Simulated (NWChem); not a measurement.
**Run report: SiHSF2 (charge +1), single-point calculation (part 1 of 2)**

SiHSF2, charge +1, computed with SVWN5/3-21G, RKS (NWChem 7.3.0).

The run did not end well. The geometry is that of the parent species in another charge or spin state. The geometry comes from this level: PBE0-D4/def2-TZVP.

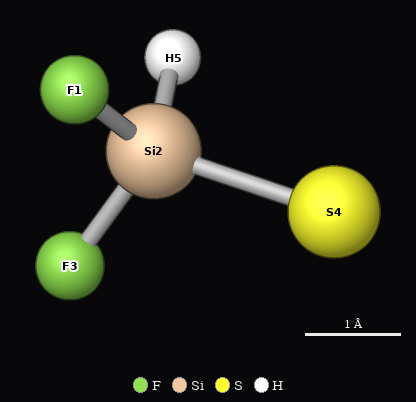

**Figure 1.** The structure (ball-and-stick view, seen at a tilt; atoms are numbered from 1 in the order of the input). Bond lengths as drawn: F–Si 1.58 Å, H–Si 1.47 Å and S–Si 2.10 Å.

Outcome:

- outcome: not converged
- basis functions: 46
- hardware: 1 thread of Intel Xeon (Sapphire Rapids), 16 GiB of memory available, shared host
- wall time: 12 s
- peak memory: 0.11 GiB

The run did not converge. Its last values are not results. Notes on the run: dft energy failed.

Input:
```
start test
memory 2200 mb
charge 1
geometry units angstrom noautosym nocenter noautoz
 F       -0.294700      -0.440200       1.515400
 Si       0.087400       0.010000       0.046800
 F        0.080600       1.592500       0.075600
 S       -1.256200      -0.752800      -1.380300
 H        1.432800      -0.483300      -0.298900
end
basis "ao basis" spherical bse
 * library 3-21G
end
dft
 xc slater vwn_5
 grid fine
 convergence energy 1e-08
 maxiter 100
 mulliken
 noprint "final vectors analysis"
end
task dft energy
```

Command:
```bash
nwchem test.nw > test.out
```

Log:
```
Northwest Computational Chemistry Package (NWChem) 7.3.0
             --------------------------------------------------------

           Job information
           ---------------

    nwchem branch   = 7.3.0
    use scalapack   = T
    input           = test.nw
    prefix          = test.
    data base       = ./test.db
    status          = startup
    nproc           =        1

           Memory information
           ------------------

    heap     =     72089596 doubles =      550.0 Mbytes
    stack    =     72089601 doubles =      550.0 Mbytes
    global   =    144179200 doubles =     1100.0 Mbytes (distinct from heap & stack)
    total    =    288358397 doubles =     2200.0 Mbytes
    verify   = yes
    hardfail = no

           Directory information
           ---------------------

  0 permanent = .
  0 scratch   = .

                                NWChem Input Module
                                -------------------

 Scaling coordinates for geometry "geometry" by  1.889725989
 (inverse scale =  0.529177249)

                             Geometry "geometry" -> ""
                             -------------------------

 Output coordinates in angstroms (scale by  1.889725989 to convert to a.u.)

  No.       Tag          Charge          X              Y              Z
 ---- ---------------- ---------- -------------- -------------- --------------
    1 F                    9.0000    -0.29470000    -0.44020000     1.51540000
    2 Si                  14.0000     0.08740000     0.01000000     0.04680000
    3 F                    9.0000     0.08060000     1.59250000     0.07560000
    4 S                   16.0000    -1.25620000    -0.75280000    -1.38030000
    5 H                    1.0000     1.43280000    -0.48330000    -0.29890000

      Atomic Mass
      -----------

      F                 18.998400
      Si                27.976930
      S                 31.972070
      H                  1.007825

 Effective nuclear repulsion energy (a.u.)     219.0489082352

            Nuclear Dipole moment (a.u.)
            ----------------------------
        X                 Y               Z
 ---------------- ---------------- ----------------
   -36.6034254810    -3.8123332094   -14.0019247124

            XYZ format geometry
            -------------------
     5
 geometry
 F                    -0.29470000    -0.44020000     1.51540000
 Si                    0.08740000     0.01000000     0.04680000
 F                     0.08060000     1.59250000     0.07560000
 S                    -1.25620000    -0.75280000    -1.38030000
 H                     1.43280000    -0.48330000    -0.29890000

 ==============================================================================
                                internuclear distances
 ------------------------------------------------------------------------------
       center one      |      center two      | atomic units |  angstroms
 ------------------------------------------------------------------------------
    2 Si               |   1 F                |     2.99118  |     1.58287
    3 F                |   2 Si               |     2.99101  |     1.58278
    4 S                |   2 Si               |     3.97460  |     2.10327
    5 H                |   2 Si               |     2.78563  |     1.47409
 ------------------------------------------------------------------------------
                         number of included internuclear distances:          4
 ==============================================================================

 ==============================================================================
                                 internuclear angles
 ------------------------------------------------------------------------------
        center 1       |       center 2       |       center 3       |  degrees
 ------------------------------------------------------------------------------
    1 F                |   2 Si               |   3 F                |   105.45
    1 F                |   2 Si               |   4 S                |   111.85
    1 F                |   2 Si               |   5 H                |   110.04
    3 F                |   2 Si               |   4 S                |   111.85
    3 F                |   2 Si               |   5 H                |   110.05
    4 S                |   2 Si               |   5 H                |   107.61
 ------------------------------------------------------------------------------
                            number of included internuclear angles:          6
 ==============================================================================

 Summary of "ao basis" -> "" (spherical)
 ------------------------------------------------------------------------------
       Tag                 Description            Shells   Functions and Types
 ---------------- ------------------------------  ------  ---------------------
 *                           3-21G                    on all atoms

                                 NWChem DFT Module
                                 -----------------

                      Basis "ao basis" -> "ao basis" (spherical)
                      -----
  [basis functions not shown]

 Summary of "ao basis" -> "ao basis" (spherical)
 ------------------------------------------------------------------------------
       Tag                 Description            Shells   Functions and Types
 ---------------- ------------------------------  ------  ---------------------
 F                           3-21G                   5        9   3s2p
 Si                          3-21G                   7       13   4s3p
 S                           3-21G                   7       13   4s3p
 H                           3-21G                   2        2   2s

 Summary of "ao basis" -> "ao basis" (spherical)
 ------------------------------------------------------------------------------
       Tag                 Description            Shells   Functions and Types
 ---------------- ------------------------------  ------  ---------------------
 F                           3-21G                   5        9   3s2p
 Si                          3-21G                   7       13   4s3p
 S                           3-21G                   7       13   4s3p
 H                           3-21G                   2        2   2s

  Caching 1-el integrals
  itol2e modified to match energy
  convergence criterion.
  tol_rho modified to match energy
  convergence criterion.

            General Information
            -------------------
          SCF calculation type: DFT
          Wavefunction type:  closed shell.
          No. of atoms     :     5
          No. of electrons :    48
           Alpha electrons :    24
            Beta electrons :    24
          Charge           :     1
          Spin multiplicity:     1
          Use of symmetry is: off; symmetry adaption is: off
          Maximum number of iterations: 100
          AO basis - number of functions:    46
                     number of shells:    26
          Convergence on energy requested:  1.00D-08
          Convergence on density requested:  1.00D-05
          Convergence on gradient requested:  5.00D-04

              XC Information
              --------------
                        Slater Exchange Functional  1.000 local
                      VWN V Correlation Functional  1.000 local

             Grid Information
             ----------------
          Grid used for XC integration:  fine
          Radial quadrature: Mura-Knowles
          Angular quadrature: Lebedev.
          Tag              B.-S. Rad. Rad. Pts. Rad. Cut. Ang. Pts.
          ---              ---------- --------- --------- ---------
          F                   0.50       70           8.0       590
          Si                  1.10      123           8.0       770
          S                   1.00      123           8.0       770
          H                   0.35       60           9.0       590
          Grid pruning is: on
          Number of quadrature shells:   446
          Spatial weights used:  Erf1

          Convergence Information
          -----------------------
          Convergence aids based upon iterative change in
          total energy or number of iterations.
          Levelshifting, if invoked, occurs when the
          HOMO/LUMO gap drops below (HL_TOL):  1.00D-02
          DIIS, if invoked, will attempt to extrapolate
          using up to (NFOCK): 10 stored Fock matrices.

                    Damping( 0%)  Levelshifting(0.5)       DIIS
                  --------------- ------------------- ---------------
          dE  on:    start            ASAP                start
          dE off:    2 iters        100 iters           100 iters

      Screening Tolerance Information
      -------------------------------
          Density screening/tol_rho:  1.00D-11
          AO Gaussian exp screening on grid/accAOfunc:  18
          CD Gaussian exp screening on grid/accCDfunc:  20
          XC Gaussian exp screening on grid/accXCfunc:  20
          Schwarz screening/accCoul:  1.00D-09

      Superposition of Atomic Density Guess
      -------------------------------------

 Sum of atomic energies:        -881.08007846

 Renormalizing density from      49.00 to     48

      Non-variational initial energy
      ------------------------------

 Total energy =    -870.352158
 1-e energy   =   -1626.773396
 2-e energy   =     537.372331
 HOMO         =      -0.625494
 LUMO         =      -0.606345

   Time after variat. SCF:      0.1
```
